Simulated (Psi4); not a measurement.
Run report: AlBrF, stability calculation (part 1 of 2)

System: AlBrF, multiplicity 2, SMILES [F][Al][Br].
Method: HF/cc-pVQZ, UHF, dispersion D3(BJ) (Psi4 1.11).

The geometry comes from this level: PBE0-D4/def2-TZVP.

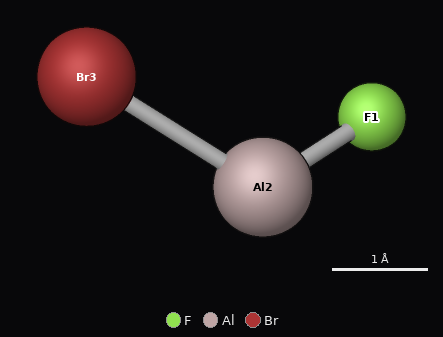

The structure as given in the input (ball-and-stick view, seen at a tilt; atoms are numbered from 1 in the order of the input). Sticks mark near contacts. Bond lengths as drawn: Al–Br 2.27 Å and Al–F 1.65 Å.

**The input (job.json)**
```
{
 "schema_name": "qcschema_input",
 "schema_version": 1,
 "molecule": {
  "schema_name": "qcschema_molecule",
  "schema_version": 2,
  "symbols": ["F", "Al", "Br"],
  "geometry": [-2.11649326, 1.92109558, -0.96470519, -0.83147949, -0.88476977, -0.5457529, 2.92718577, -1.15878006, 1.48570268],
  "molecular_charge": 0,
  "molecular_multiplicity": 2,
  "fix_symmetry": "c1",
  "fix_com": true,
  "fix_orientation": true
 },
 "driver": "energy",
 "model": {
  "method": "hf-d3bj2b",
  "basis": "cc-pVQZ"
 },
 "keywords": {
  "reference": "uhf",
  "stability_analysis": "follow",
  "level_shift": 1.0,
  "basis_guess": true,
  "maxiter": 80
 }
}
```

Launched with:
```bash
psi4 --qcschema job.json -n 1 --memory 1600MB
```

**Log**
```
Psi4 1.11 release

  //>>>>>>>>>>>>>>>>>>>>>>>>>>>>>>>>>>>//
  //      Guess SCF, pcseg-0 Basis     //
  //<<<<<<<<<<<<<<<<<<<<<<<<<<<<<<<<<<<//

   => Loading Basis Set <=

    Name: PCSEG-0
    Role: ORBITAL
    Keyword: BASIS

         ---------------------------------------------------------
                           SCF Castup computation                     => HF-D3(BJ): Empirical Dispersion <=

        s6 =       1.000000
        s8 =       0.917100
        a1 =       0.338500
        a2 =       2.883000

         ---------------------------------------------------------
                                   SCF
                              UHF Reference
                        1 Threads,   1525 MiB Core
         ---------------------------------------------------------

  ==> Geometry <==

    Molecular point group: c1
    Full point group: C1

    Geometry (in Bohr), charge = 0, multiplicity = 2:

       Center              X                  Y                   Z               Mass
    ------------   -----------------  -----------------  -----------------  -----------------
         F           -2.116493260000     1.921095580000    -0.964705190000    18.998403162730
         AL          -0.831479490000    -0.884769770000    -0.545752900000    26.981538530000
         BR           2.927185770000    -1.158780060000     1.485702680000    78.918337600000

  Running in c1 symmetry.

  Rotational constants: A =      1.06970  B =      0.05371  C =      0.05114 [cm^-1]
  Rotational constants: A =  32068.79205  B =   1610.21526  C =   1533.22984 [MHz]
  Nuclear repulsion =  193.080917607337000

  Charge       = 0
  Multiplicity = 2
  Electrons    = 57
  Nalpha       = 29
  Nbeta        = 28

  ==> Algorithm <==

  SCF Algorithm Type is DF.
  DIIS enabled.
  MOM disabled.
  Fractional occupation disabled.
  Guess Type is SAD.
  Energy threshold   = 1.00e-06
  Density threshold  = 1.00e-06
  Integral threshold = 1.00e-12

  ==> Primary Basis <==

  Basis Set: PCSEG-0
    Blend: PCSEG-0
    Number of shells: 22
    Number of basis functions: 44
    Number of Cartesian functions: 45
    Spherical Harmonics?: true
    Max angular momentum: 2

   => Loading Basis Set <=

    Name: (PCSEG-0 AUX)
    Role: JKFIT
    Keyword: DF_BASIS_SCF

  ==> Integral Setup <==

  DFHelper Memory: AOs need 0.008 GiB; user supplied 1.118 GiB.
  SCF_SUBTYPE=INCORE selected. In-core MEM_DF algorithm will be used.
  Using in-core AOs.

  ==> MemDFJK: Density-Fitted J/K Matrices <==

    J tasked:                   Yes
    K tasked:                   Yes
    wK tasked:                   No
    Memory [MiB]:              1144
    Algorithm:                 Core
    Schwarz Cutoff:           1E-12
    Mask sparsity (%):       8.0579
    Fitting Condition:        1E-10

   => Auxiliary Basis Set <=

  Basis Set: (PCSEG-0 AUX)
    Blend: DEF2-UNIVERSAL-JKFIT
    Number of shells: 123
    Number of basis functions: 471
    Number of Cartesian functions: 619
    Spherical Harmonics?: true
    Max angular momentum: 5

  Minimum eigenvalue in the overlap matrix is 4.5841943966E-02.
  Reciprocal condition number of the overlap matrix is 1.5191163698E-02.
    Using symmetric orthogonalization.

  ==> Pre-Iterations <==

  SCF Guess: Superposition of Atomic Densities via on-the-fly atomic UHF (no occupation information).

   -------------------------
    Irrep   Nso     Nmo
   -------------------------
     A         44      44
   -------------------------
    Total      44      44
   -------------------------

  ==> Iterations <==

                           Total Energy        Delta E     RMS |[F,P]|

   @DF-UHF iter SAD: -2907.87372822780981   -2.90787e+03   0.00000e+00
   @DF-UHF iter   1: -2910.00350800081287   -2.12978e+00   1.30504e-02 DIIS/ADIIS/SHIFT
   @DF-UHF iter   2: -2910.12602538301780   -1.22517e-01   3.08092e-03 DIIS/ADIIS
   @DF-UHF iter   3: -2910.14139789250430   -1.53725e-02   9.18296e-04 DIIS/ADIIS
   @DF-UHF iter   4: -2910.14250052753869   -1.10264e-03   3.50031e-04 DIIS/ADIIS
   @DF-UHF iter   5: -2910.14268448167513   -1.83954e-04   9.01673e-05 DIIS
   @DF-UHF iter   6: -2910.14271829428480   -3.38126e-05   2.94412e-05 DIIS
   @DF-UHF iter   7: -2910.14272287922586   -4.58494e-06   9.57223e-06 DIIS
   @DF-UHF iter   8: -2910.14272344404480   -5.64819e-07   3.35055e-06 DIIS
   @DF-UHF iter   9: -2910.14272351079126   -6.67465e-08   6.59782e-07 DIIS
  Energy and wave function converged.

    Wavefunction stable under totally symmetric rotations.
    Lowest totally symmetric eigenvalue: 0.130407
    Lowest UHF->UHF stability eigenvalues:
       A 0.130407

    Stability analysis over.

  ==> Post-Iterations <==

   @Spin Contamination Metric:   3.315368367E-03
   @S^2 Expected:                7.500000000E-01
   @S^2 Observed:                7.533153684E-01
   @S   Expected:                5.000000000E-01
   @S   Observed:                5.000000000E-01

    Orbital Energies [Eh]
    ---------------------

    Alpha Occupied:

       1A   -489.710412     2A    -64.462944     3A    -58.531439
       4A    -58.507968     5A    -58.505890     6A    -58.505874
       7A    -26.248602     8A     -9.678030     9A     -7.447811
      10A     -7.439220    11A     -7.438968    12A     -4.926665
      13A     -3.324582    14A     -3.320984    15A     -3.319587
      16A     -3.177308    17A     -3.174717    18A     -3.174133
      19A     -3.166653    20A     -3.166643    21A     -1.538584
      22A     -1.007069    23A     -0.678635    24A     -0.626027
      25A     -0.619089    26A     -0.525293    27A     -0.436652
      28A     -0.434399    29A     -0.347059

    Alpha Virtual:

      30A      0.026876    31A      0.143726    32A      0.150130
      33A      0.231994    34A      0.681309    35A      0.701634
      36A      0.743866    37A      0.821306    38A      1.172968
      39A      1.178819    40A      1.285777    41A      1.781512
      42A      2.211498    43A      2.254140    44A      2.426979

    Beta Occupied:

       1A   -489.709565     2A    -64.462304     3A    -58.524298
       4A    -58.505943     5A    -58.505649     6A    -58.505174
       7A    -26.245922     8A     -9.676307     9A     -7.443355
      10A     -7.438698    11A     -7.437668    12A     -4.914556
      13A     -3.317037    14A     -3.314579    15A     -3.310212
      16A     -3.175350    17A     -3.173222    18A     -3.172407
      19A     -3.166121    20A     -3.166097    21A     -1.530364
      22A     -0.992858    23A     -0.660279    24A     -0.619784
      25A     -0.616876    26A     -0.485962    27A     -0.432135
      28A     -0.428587

    Beta Virtual:

      29A     -0.017663    30A      0.070209    31A      0.164639
      32A      0.195432    33A      0.269060    34A      0.713407
      35A      0.724609    36A      0.753296    37A      0.845609
      38A      1.174972    39A      1.183676    40A      1.299804
      41A      1.785785    42A      2.212044    43A      2.260564
      44A      2.438339

    Final Occupation by Irrep:
              A
    DOCC [    28 ]
    SOCC [     1 ]
    NA   [    29 ]
    NB   [    28 ]

  @DF-UHF Final Energy: -2910.14272351079126

   => Energetics <=

    Nuclear Repulsion Energy =            193.0809176073369997
    One-Electron Energy =               -4440.0367242039601479
    Two-Electron Energy =                1336.8321079025295148
    Total Energy =                      -2910.1427235107912566

  UHF NO Occupations:
  HONO-2 :   27  A 1.9996391
  HONO-1 :   28  A 1.9988601
  HONO-0 :   29  A 1.0000000
  LUNO+0 :   30  A 0.0011399
  LUNO+1 :   31  A 0.0003609
  LUNO+2 :   32  A 0.0001375
  LUNO+3 :   33  A 0.0000097

Computation Completed

  //>>>>>>>>>>>>>>>>>>>>>>>>>>>>>>>>>>>//
  //             HF-D3BJ2B             //
  //<<<<<<<<<<<<<<<<<<<<<<<<<<<<<<<<<<<//

   => Loading Basis Set <=

    Name: CC-PVQZ
    Role: ORBITAL
    Keyword: BASIS

   => HF-D3(BJ): Empirical Dispersion <=

        s6 =       1.000000
        s8 =       0.917100
        a1 =       0.338500
        a2 =       2.883000

         ---------------------------------------------------------
                                   SCF
                              UHF Reference
                        1 Threads,   1525 MiB Core
         ---------------------------------------------------------

  ==> Geometry <==

    Molecular point group: c1
    Full point group: C1

    Geometry (in Bohr), charge = 0, multiplicity = 2:

       Center              X                  Y                   Z               Mass
    ------------   -----------------  -----------------  -----------------  -----------------
         F           -2.116493260000     1.921095580000    -0.964705190000    18.998403162730
         AL          -0.831479490000    -0.884769770000    -0.545752900000    26.981538530000
         BR           2.927185770000    -1.158780060000     1.485702680000    78.918337600000

  Running in c1 symmetry.

  Rotational constants: A =      1.06970  B =      0.05371  C =      0.05114 [cm^-1]
  Rotational constants: A =  32068.79205  B =   1610.21526  C =   1533.22984 [MHz]
  Nuclear repulsion =  193.080917607337000

  Charge       = 0
  Multiplicity = 2
  Electrons    = 57
  Nalpha       = 29
  Nbeta        = 28

  ==> Algorithm <==

  SCF Algorithm Type is DF.
  DIIS enabled.
  MOM disabled.
  Fractional occupation disabled.
  Guess Type is SAD.
  Energy threshold   = 1.00e-06
  Density threshold  = 1.00e-06
  Integral threshold = 1.00e-12

  ==> Primary Basis <==

  Basis Set: CC-PVQZ
    Blend: CC-PVQZ
    Number of shells: 52
    Number of basis functions: 182
    Number of Cartesian functions: 228
    Spherical Harmonics?: true
    Max angular momentum: 4

   => Loading Basis Set <=

    Name: (CC-PVQZ AUX)
    Role: JKFIT
    Keyword: DF_BASIS_SCF

  Computing basis projection from PCSEG-0 to CC-PVQZ

  ==> Integral Setup <==

  DFHelper Memory: AOs need 0.123 GiB; user supplied 1.118 GiB.
  SCF_SUBTYPE=INCORE selected. In-core MEM_DF algorithm will be used.
  Using in-core AOs.

  ==> MemDFJK: Density-Fitted J/K Matrices <==

    J tasked:                   Yes
    K tasked:                   Yes
    wK tasked:                   No
    Memory [MiB]:              1144
    Algorithm:                 Core
    Schwarz Cutoff:           1E-12
    Mask sparsity (%):       3.3752
    Fitting Condition:        1E-10

   => Auxiliary Basis Set <=

  Basis Set: (CC-PVQZ AUX)
    Blend: CC-PVQZ-JKFIT
    Number of shells: 120
    Number of basis functions: 472
    Number of Cartesian functions: 623
    Spherical Harmonics?: true
    Max angular momentum: 5

  Minimum eigenvalue in the overlap matrix is 7.6587229713E-05.
  Reciprocal condition number of the overlap matrix is 1.5123761440E-05.
    Using symmetric orthogonalization.

  ==> Pre-Iterations <==

  SCF Guess: Orbitals guess was supplied from a previous computation.

   -------------------------
    Irrep   Nso     Nmo
   -------------------------
     A        182     182
   -------------------------
    Total     182     182
   -------------------------

  ==> Iterations <==
```

The Psi4 run behind this (3 atoms in its input) took 11 s (wall time) on one thread of Intel Xeon 6975P-C (Granite Rapids). The host was shared with other jobs.
